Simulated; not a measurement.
**Run report: GeHClOF₂, molecular dynamics (part 1 of 3)**

- system: GeHClOF₂
- method: RKS PBE/def2-SVP

It belongs to a series of runs on one base structure; here: dynamics from the start.

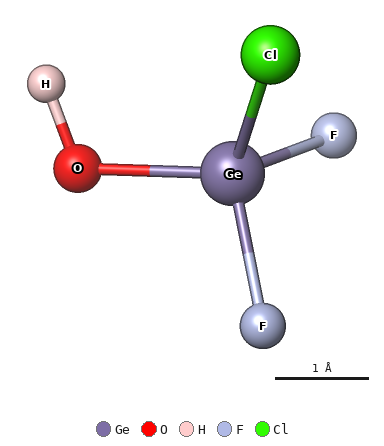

Fig. 1: The input geometry (ball-and-stick view, seen at a tilt). Sticks mark near contacts. Bond lengths as drawn: Cl–Ge 2.14 Å, F–Ge 1.73 to 1.74 Å, Ge–O 1.76 Å and H–O 0.98 Å.

The input
```yaml
crystal:
  periodic: [false, false, false]
  atoms:
    - { symbol: Ge, position_ang: [-0.043009, -0.018106, 0.012027] }
    - { symbol: O, position_ang: [-0.003031, -0.19984, 1.763058] }
    - { symbol: H, position_ang: [-0.865099, 0.03269, 2.159905] }
    - { symbol: F, position_ang: [1.602496, 0.022153, -0.5137] }
    - { symbol: Cl, position_ang: [-1.090774, 1.725367, -0.654183] }
    - { symbol: F, position_ang: [-0.762783, -1.403064, -0.748107] }
basis:
  gaussian: { orbitals: def2-SVP }
hamiltonian:
  xc: pbe
md:
  timestep: 0.5
  n_steps: 150
  ensemble: nvt_nose_hoover
  temperature: 1500.0
  initial_velocities: maxwell_boltzmann
  seed: 199729
  masses: [{ species: H, mass: 2.014 }]
```

Launch command:
```bash
dft run input.yaml --threads 2 --pin off --max-ram 3072MiB --backend cpu --events-out ev --progress --plain --runs-dir out
```

Output
```
Engine: dft, aarch64-unknown-linux-gnu
Functional definition: PBE
  parameter kappa = 0.804
  parameter beta = 0.06672455060314922
  exchange = pbe_x(kappa = kappa, mu = beta*pi^2/3)
  correlation = pbe_c(beta = beta)
1043 factors; their error is unknown
mean field evaluation 1: about -76495.5689 eV, gradient 7.2e1 eV
mean field evaluation 2: about -76446.3479 eV, gradient 1.7e2 eV
mean field evaluation 4: about -76503.4394 eV, gradient 1.7e1 eV
mean field evaluation 8: about -76503.9161 eV, gradient 1.1e-1 eV
mean field evaluation 16: about -76503.8511 eV, gradient 1.7e-4 eV
mean field -76503.85112506 eV, -2811.4646726733 hartree, gradient 3.7e-5 eV, S^2 0.000000; 0 other end points of the search recorded, 0 dependent functions left out
the calculation of the forces begins
reference -76503.85115276 eV, -2811.4646736913 hartree; 38, 38 occupied and 59, 59 virtual orbitals, 1043 factors
md step     0: t =     0.00 fs  T =  1500.0 K  F+E_penalty+E_count = -76503.85112506 eV  E_kin = 0.775560 eV  conserved = -76503.07556507 eV  (27 SCF iters)
these checks for a lower state are left out or cut short: starts, cluster_reference, orbital_swaps, neighbouring_geometries, increment
1043 factors; their error is unknown
mean field -76503.84029318 eV, -2811.4642746088 hartree, gradient 5.1e-5 eV, S^2 0.000000; 0 other end points of the search recorded, 0 dependent functions left out
the calculation of the forces begins
reference -76503.84032097 eV, -2811.4642756301 hartree; 38, 38 occupied and 59, 59 virtual orbitals, 1043 factors
md step     1: t =     0.50 fs  T =  1479.8 K  F+E_penalty+E_count = -76503.84029318 eV  E_kin = 0.765093 eV  conserved = -76503.07520043 eV  (27 SCF iters)
[... from here on the SCF iterations and repeated set-up lines of each step are left out, up to the last step ...]
md step     2: t =     1.00 fs  T =  1425.0 K  F+E_penalty+E_count = -76503.81150318 eV  E_kin = 0.736787 eV  conserved = -76503.07471663 eV  (27 SCF iters)
md step     3: t =     1.50 fs  T =  1348.9 K  F+E_penalty+E_count = -76503.77169116 eV  E_kin = 0.697456 eV  conserved = -76503.07423855 eV  (27 SCF iters)
md step     4: t =     2.00 fs  T =  1265.2 K  F+E_penalty+E_count = -76503.72800570 eV  E_kin = 0.654178 eV  conserved = -76503.07383678 eV  (27 SCF iters)
md step     5: t =     2.50 fs  T =  1185.8 K  F+E_penalty+E_count = -76503.68661247 eV  E_kin = 0.613091 eV  conserved = -76503.07354090 eV  (27 SCF iters)
md step     6: t =     3.00 fs  T =  1119.5 K  F+E_penalty+E_count = -76503.65212804 eV  E_kin = 0.578805 eV  conserved = -76503.07335805 eV  (28 SCF iters)
md step     7: t =     3.50 fs  T =  1071.9 K  F+E_penalty+E_count = -76503.62742858 eV  E_kin = 0.554200 eV  conserved = -76503.07328649 eV  (28 SCF iters)
md step     8: t =     4.00 fs  T =  1045.2 K  F+E_penalty+E_count = -76503.61362734 eV  E_kin = 0.540391 eV  conserved = -76503.07332353 eV  (28 SCF iters)
md step     9: t =     4.50 fs  T =  1038.1 K  F+E_penalty+E_count = -76503.61009722 eV  E_kin = 0.536753 eV  conserved = -76503.07346762 eV  (28 SCF iters)
md step    10: t =     5.00 fs  T =  1046.2 K  F+E_penalty+E_count = -76503.61450141 eV  E_kin = 0.540952 eV  conserved = -76503.07371874 eV  (28 SCF iters)
md step    11: t =     5.50 fs  T =  1061.8 K  F+E_penalty+E_count = -76503.62285670 eV  E_kin = 0.549013 eV  conserved = -76503.07406690 eV  (27 SCF iters)
md step    12: t =     6.00 fs  T =  1074.5 K  F+E_penalty+E_count = -76503.62975347 eV  E_kin = 0.555557 eV  conserved = -76503.07448290 eV  (27 SCF iters)
md step    13: t =     6.50 fs  T =  1072.2 K  F+E_penalty+E_count = -76503.62890331 eV  E_kin = 0.554359 eV  conserved = -76503.07490168 eV  (27 SCF iters)
md step    14: t =     7.00 fs  T =  1043.4 K  F+E_penalty+E_count = -76503.61423757 eV  E_kin = 0.539461 eV  conserved = -76503.07521161 eV  (27 SCF iters)
md step    15: t =     7.50 fs  T =   980.4 K  F+E_penalty+E_count = -76503.58167731 eV  E_kin = 0.506930 eV  conserved = -76503.07526474 eV  (27 SCF iters)
md step    16: t =     8.00 fs  T =   883.9 K  F+E_penalty+E_count = -76503.53134395 eV  E_kin = 0.457012 eV  conserved = -76503.07493406 eV  (27 SCF iters)
md step    17: t =     8.50 fs  T =   765.5 K  F+E_penalty+E_count = -76503.46930669 eV  E_kin = 0.395775 eV  conserved = -76503.07421713 eV  (27 SCF iters)
md step    18: t =     9.00 fs  T =   647.5 K  F+E_penalty+E_count = -76503.40733642 eV  E_kin = 0.334773 eV  conserved = -76503.07332911 eV  (27 SCF iters)
md step    19: t =     9.50 fs  T =   556.3 K  F+E_penalty+E_count = -76503.35943759 eV  E_kin = 0.287616 eV  conserved = -76503.07266435 eV  (29 SCF iters)
md step    20: t =    10.00 fs  T =   511.1 K  F+E_penalty+E_count = -76503.33589361 eV  E_kin = 0.264242 eV  conserved = -76503.07257190 eV  (28 SCF iters)
md step    21: t =    10.50 fs  T =   514.5 K  F+E_penalty+E_count = -76503.33813072 eV  E_kin = 0.266036 eV  conserved = -76503.07309813 eV  (28 SCF iters)
md step    22: t =    11.00 fs  T =   551.6 K  F+E_penalty+E_count = -76503.35803717 eV  E_kin = 0.285186 eV  conserved = -76503.07395003 eV  (28 SCF iters)
md step    23: t =    11.50 fs  T =   597.1 K  F+E_penalty+E_count = -76503.38225115 eV  E_kin = 0.308744 eV  conserved = -76503.07471894 eV  (27 SCF iters)
md step    24: t =    12.00 fs  T =   627.6 K  F+E_penalty+E_count = -76503.39827711 eV  E_kin = 0.324483 eV  conserved = -76503.07513540 eV  (27 SCF iters)
md step    25: t =    12.50 fs  T =   628.7 K  F+E_penalty+E_count = -76503.39873199 eV  E_kin = 0.325062 eV  conserved = -76503.07515347 eV  (27 SCF iters)
md step    26: t =    13.00 fs  T =   597.8 K  F+E_penalty+E_count = -76503.38232208 eV  E_kin = 0.309073 eV  conserved = -76503.07488038 eV  (28 SCF iters)
md step    27: t =    13.50 fs  T =   541.1 K  F+E_penalty+E_count = -76503.35244205 eV  E_kin = 0.279755 eV  conserved = -76503.07446512 eV  (27 SCF iters)
md step    28: t =    14.00 fs  T =   469.7 K  F+E_penalty+E_count = -76503.31498374 eV  E_kin = 0.242870 eV  conserved = -76503.07403007 eV  (26 SCF iters)
md step    29: t =    14.50 fs  T =   396.1 K  F+E_penalty+E_count = -76503.27643256 eV  E_kin = 0.204825 eV  conserved = -76503.07364965 eV  (27 SCF iters)
md step    30: t =    15.00 fs  T =   331.5 K  F+E_penalty+E_count = -76503.24262740 eV  E_kin = 0.171423 eV  conserved = -76503.07335957 eV  (28 SCF iters)
md step    31: t =    15.50 fs  T =   284.7 K  F+E_penalty+E_count = -76503.21811397 eV  E_kin = 0.147200 eV  conserved = -76503.07317146 eV  (28 SCF iters)
md step    32: t =    16.00 fs  T =   261.4 K  F+E_penalty+E_count = -76503.20588563 eV  E_kin = 0.135154 eV  conserved = -76503.07308598 eV  (28 SCF iters)
md step    33: t =    16.50 fs  T =   264.3 K  F+E_penalty+E_count = -76503.20731625 eV  E_kin = 0.136667 eV  conserved = -76503.07310194 eV  (29 SCF iters)
md step    34: t =    17.00 fs  T =   293.0 K  F+E_penalty+E_count = -76503.22215431 eV  E_kin = 0.151497 eV  conserved = -76503.07321958 eV  (28 SCF iters)
md step    35: t =    17.50 fs  T =   343.8 K  F+E_penalty+E_count = -76503.24852214 eV  E_kin = 0.177778 eV  conserved = -76503.07343991 eV  (28 SCF iters)
md step    36: t =    18.00 fs  T =   410.1 K  F+E_penalty+E_count = -76503.28292964 eV  E_kin = 0.212030 eV  conserved = -76503.07376028 eV  (27 SCF iters)
md step    37: t =    18.50 fs  T =   482.1 K  F+E_penalty+E_count = -76503.32037756 eV  E_kin = 0.249278 eV  conserved = -76503.07416372 eV  (27 SCF iters)
md step    38: t =    19.00 fs  T =   548.1 K  F+E_penalty+E_count = -76503.35470178 eV  E_kin = 0.283406 eV  conserved = -76503.07460525 eV  (27 SCF iters)
md step    39: t =    19.50 fs  T =   595.6 K  F+E_penalty+E_count = -76503.37936368 eV  E_kin = 0.307957 eV  conserved = -76503.07499722 eV  (27 SCF iters)
md step    40: t =    20.00 fs  T =   614.2 K  F+E_penalty+E_count = -76503.38887686 eV  E_kin = 0.317567 eV  conserved = -76503.07520662 eV  (27 SCF iters)
md step    41: t =    20.50 fs  T =   599.5 K  F+E_penalty+E_count = -76503.38084965 eV  E_kin = 0.309977 eV  conserved = -76503.07508741 eV  (29 SCF iters)
md step    42: t =    21.00 fs  T =   557.1 K  F+E_penalty+E_count = -76503.35809533 eV  E_kin = 0.288058 eV  conserved = -76503.07456369 eV  (27 SCF iters)
md step    43: t =    21.50 fs  T =   504.1 K  F+E_penalty+E_count = -76503.32953956 eV  E_kin = 0.260621 eV  conserved = -76503.07373990 eV  (29 SCF iters)
md step    44: t =    22.00 fs  T =   465.2 K  F+E_penalty+E_count = -76503.30837631 eV  E_kin = 0.240536 eV  conserved = -76503.07293999 eV  (28 SCF iters)
md step    45: t =    22.50 fs  T =   463.9 K  F+E_penalty+E_count = -76503.30707022 eV  E_kin = 0.239877 eV  conserved = -76503.07256854 eV  (28 SCF iters)
md step    46: t =    23.00 fs  T =   510.9 K  F+E_penalty+E_count = -76503.33134633 eV  E_kin = 0.264181 eV  conserved = -76503.07283815 eV  (27 SCF iters)
md step    47: t =    23.50 fs  T =   598.6 K  F+E_penalty+E_count = -76503.37707026 eV  E_kin = 0.309487 eV  conserved = -76503.07360511 eV  (28 SCF iters)
md step    48: t =    24.00 fs  T =   704.6 K  F+E_penalty+E_count = -76503.43234735 eV  E_kin = 0.364310 eV  conserved = -76503.07447994 eV  (27 SCF iters)
md step    49: t =    24.50 fs  T =   802.8 K  F+E_penalty+E_count = -76503.48326511 eV  E_kin = 0.415101 eV  conserved = -76503.07510321 eV  (27 SCF iters)
md step    50: t =    25.00 fs  T =   873.4 K  F+E_penalty+E_count = -76503.51938252 eV  E_kin = 0.451562 eV  conserved = -76503.07532326 eV  (27 SCF iters)
md step    51: t =    25.50 fs  T =   907.5 K  F+E_penalty+E_count = -76503.53628327 eV  E_kin = 0.469207 eV  conserved = -76503.07518740 eV  (27 SCF iters)
md step    52: t =    26.00 fs  T =   907.2 K  F+E_penalty+E_count = -76503.53513499 eV  E_kin = 0.469040 eV  conserved = -76503.07483700 eV  (27 SCF iters)
md step    53: t =    26.50 fs  T =   881.3 K  F+E_penalty+E_count = -76503.52070051 eV  E_kin = 0.455663 eV  conserved = -76503.07441117 eV  (27 SCF iters)
md step    54: t =    27.00 fs  T =   841.7 K  F+E_penalty+E_count = -76503.49921197 eV  E_kin = 0.435195 eV  conserved = -76503.07400887 eV  (27 SCF iters)
md step    55: t =    27.50 fs  T =   800.1 K  F+E_penalty+E_count = -76503.47679034 eV  E_kin = 0.413698 eV  conserved = -76503.07368326 eV  (27 SCF iters)
md step    56: t =    28.00 fs  T =   766.4 K  F+E_penalty+E_count = -76503.45852620 eV  E_kin = 0.396243 eV  conserved = -76503.07345609 eV  (27 SCF iters)
md step    57: t =    28.50 fs  T =   747.5 K  F+E_penalty+E_count = -76503.44805146 eV  E_kin = 0.386464 eV  conserved = -76503.07333255 eV  (28 SCF iters)
md step    58: t =    29.00 fs  T =   747.3 K  F+E_penalty+E_count = -76503.44738932 eV  E_kin = 0.386398 eV  conserved = -76503.07331239 eV  (28 SCF iters)
md step    59: t =    29.50 fs  T =   766.7 K  F+E_penalty+E_count = -76503.45691788 eV  E_kin = 0.396437 eV  conserved = -76503.07339569 eV  (27 SCF iters)
md step    60: t =    30.00 fs  T =   803.3 K  F+E_penalty+E_count = -76503.47535669 eV  E_kin = 0.415314 eV  conserved = -76503.07358439 eV  (27 SCF iters)
md step    61: t =    30.50 fs  T =   851.2 K  F+E_penalty+E_count = -76503.49975583 eV  E_kin = 0.440090 eV  conserved = -76503.07387894 eV  (27 SCF iters)
md step    62: t =    31.00 fs  T =   901.7 K  F+E_penalty+E_count = -76503.52553899 eV  E_kin = 0.466204 eV  conserved = -76503.07426979 eV  (27 SCF iters)
md step    63: t =    31.50 fs  T =   943.3 K  F+E_penalty+E_count = -76503.54673126 eV  E_kin = 0.487713 eV  conserved = -76503.07472338 eV  (28 SCF iters)
md step    64: t =    32.00 fs  T =   963.0 K  F+E_penalty+E_count = -76503.55658096 eV  E_kin = 0.497928 eV  conserved = -76503.07516450 eV  (27 SCF iters)
md step    65: t =    32.50 fs  T =   949.0 K  F+E_penalty+E_count = -76503.54881808 eV  E_kin = 0.490684 eV  conserved = -76503.07546481 eV  (27 SCF iters)
md step    66: t =    33.00 fs  T =   894.2 K  F+E_penalty+E_count = -76503.51966706 eV  E_kin = 0.462336 eV  conserved = -76503.07546076 eV  (27 SCF iters)
md step    67: t =    33.50 fs  T =   801.0 K  F+E_penalty+E_count = -76503.47027800 eV  E_kin = 0.414130 eV  conserved = -76503.07502367 eV  (27 SCF iters)
md step    68: t =    34.00 fs  T =   684.3 K  F+E_penalty+E_count = -76503.40845423 eV  E_kin = 0.353809 eV  conserved = -76503.07418313 eV  (27 SCF iters)
md step    69: t =    34.50 fs  T =   570.1 K  F+E_penalty+E_count = -76503.34789212 eV  E_kin = 0.294781 eV  conserved = -76503.07321899 eV  (27 SCF iters)
md step    70: t =    35.00 fs  T =   486.9 K  F+E_penalty+E_count = -76503.30375274 eV  E_kin = 0.251767 eV  conserved = -76503.07258249 eV  (28 SCF iters)
md step    71: t =    35.50 fs  T =   453.2 K  F+E_penalty+E_count = -76503.28590270 eV  E_kin = 0.234330 eV  conserved = -76503.07261361 eV  (28 SCF iters)
md step    72: t =    36.00 fs  T =   468.3 K  F+E_penalty+E_count = -76503.29392819 eV  E_kin = 0.242137 eV  conserved = -76503.07327644 eV  (27 SCF iters)
md step    73: t =    36.50 fs  T =   513.4 K  F+E_penalty+E_count = -76503.31764249 eV  E_kin = 0.265423 eV  conserved = -76503.07418789 eV  (27 SCF iters)
md step    74: t =    37.00 fs  T =   561.5 K  F+E_penalty+E_count = -76503.34269636 eV  E_kin = 0.290294 eV  conserved = -76503.07490886 eV  (27 SCF iters)
md step    75: t =    37.50 fs  T =   590.1 K  F+E_penalty+E_count = -76503.35719392 eV  E_kin = 0.305085 eV  conserved = -76503.07520327 eV  (27 SCF iters)
md step    76: t =    38.00 fs  T =   588.2 K  F+E_penalty+E_count = -76503.35551040 eV  E_kin = 0.304135 eV  conserved = -76503.07508027 eV  (26 SCF iters)
md step    77: t =    38.50 fs  T =   557.2 K  F+E_penalty+E_count = -76503.33847517 eV  E_kin = 0.288096 eV  conserved = -76503.07468807 eV  (27 SCF iters)
md step    78: t =    39.00 fs  T =   506.8 K  F+E_penalty+E_count = -76503.31133741 eV  E_kin = 0.262023 eV  conserved = -76503.07419421 eV  (27 SCF iters)
md step    79: t =    39.50 fs  T =   450.5 K  F+E_penalty+E_count = -76503.28126420 eV  E_kin = 0.232945 eV  conserved = -76503.07372238 eV  (27 SCF iters)
md step    80: t =    40.00 fs  T =   402.1 K  F+E_penalty+E_count = -76503.25537545 eV  E_kin = 0.207909 eV  conserved = -76503.07334274 eV  (27 SCF iters)
md step    81: t =    40.50 fs  T =   372.9 K  F+E_penalty+E_count = -76503.23955237 eV  E_kin = 0.192783 eV  conserved = -76503.07308497 eV  (27 SCF iters)
md step    82: t =    41.00 fs  T =   370.7 K  F+E_penalty+E_count = -76503.23786850 eV  E_kin = 0.191657 eV  conserved = -76503.07295625 eV  (27 SCF iters)
md step    83: t =    41.50 fs  T =   399.7 K  F+E_penalty+E_count = -76503.25239480 eV  E_kin = 0.206638 eV  conserved = -76503.07295468 eV  (27 SCF iters)
md step    84: t =    42.00 fs  T =   460.0 K  F+E_penalty+E_count = -76503.28317821 eV  E_kin = 0.237814 eV  conserved = -76503.07307700 eV  (28 SCF iters)
md step    85: t =    42.50 fs  T =   547.9 K  F+E_penalty+E_count = -76503.32827518 eV  E_kin = 0.283280 eV  conserved = -76503.07332055 eV  (27 SCF iters)
md step    86: t =    43.00 fs  T =   656.0 K  F+E_penalty+E_count = -76503.38380752 eV  E_kin = 0.339197 eV  conserved = -76503.07368061 eV  (26 SCF iters)
md step    87: t =    43.50 fs  T =   773.5 K  F+E_penalty+E_count = -76503.44408665 eV  E_kin = 0.399910 eV  conserved = -76503.07414141 eV  (26 SCF iters)
md step    88: t =    44.00 fs  T =   886.4 K  F+E_penalty+E_count = -76503.50194107 eV  E_kin = 0.458297 eV  conserved = -76503.07466148 eV  (27 SCF iters)
md step    89: t =    44.50 fs  T =   979.6 K  F+E_penalty+E_count = -76503.54946265 eV  E_kin = 0.506518 eV  conserved = -76503.07515647 eV  (27 SCF iters)
md step    90: t =    45.00 fs  T =  1039.5 K  F+E_penalty+E_count = -76503.57941063 eV  E_kin = 0.537438 eV  conserved = -76503.07548876 eV  (27 SCF iters)
md step    91: t =    45.50 fs  T =  1057.5 K  F+E_penalty+E_count = -76503.58736429 eV  E_kin = 0.546755 eV  conserved = -76503.07549015 eV  (27 SCF iters)
```

Cost: the PBE/def2-SVP dynamics run behind this (6 atoms in its input) took 5.6 min of wall time on 2 threads of Arm Neoverse N1, with a peak memory of 0.14 GiB. The host was shared with other jobs. The program was a development build.
